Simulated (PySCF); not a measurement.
```xyz
11
charge 0, multiplicity 1
Si   -2.0905   -0.5546    0.2600
O    -0.7551    0.3025   -0.0810
Si    0.7426    0.8964    0.0295
P     2.1877   -0.8145   -0.0303
H    -2.8816   -0.4698   -0.9640
H    -1.6907   -1.9225    0.5816
H    -2.7286    0.1084    1.3949
H     0.8845    1.5733    1.3198
H     0.8262    1.8286   -1.0949
H     2.2011   -0.9406   -1.4091
H     3.3100   -0.0046   -0.0324
```

What structure does this define?

The molecule is H7OPSi2. SMILES: `[SiH3]O[SiH2]P`. It has no ring. Among its groups: Si–H bond, Si–O bond. The point group is C1. Coordination, clear cases only: 2 Si tetrahedral; 1 P trigonal pyramidal.

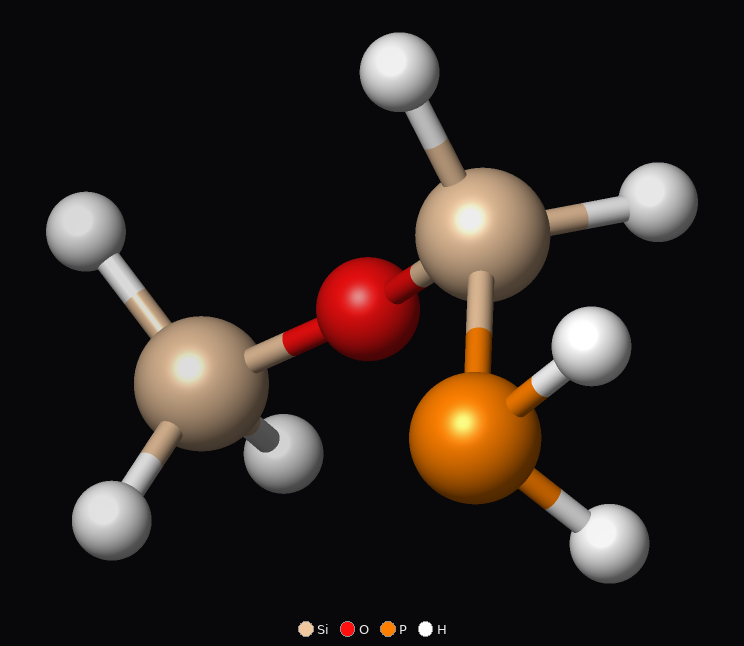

The picture comes from a calculation with PySCF.

The TDDFT CAM-B3LYP/def2-SVPD run behind this (11 atoms in its input) needed 17 s on one thread (processor not recorded).
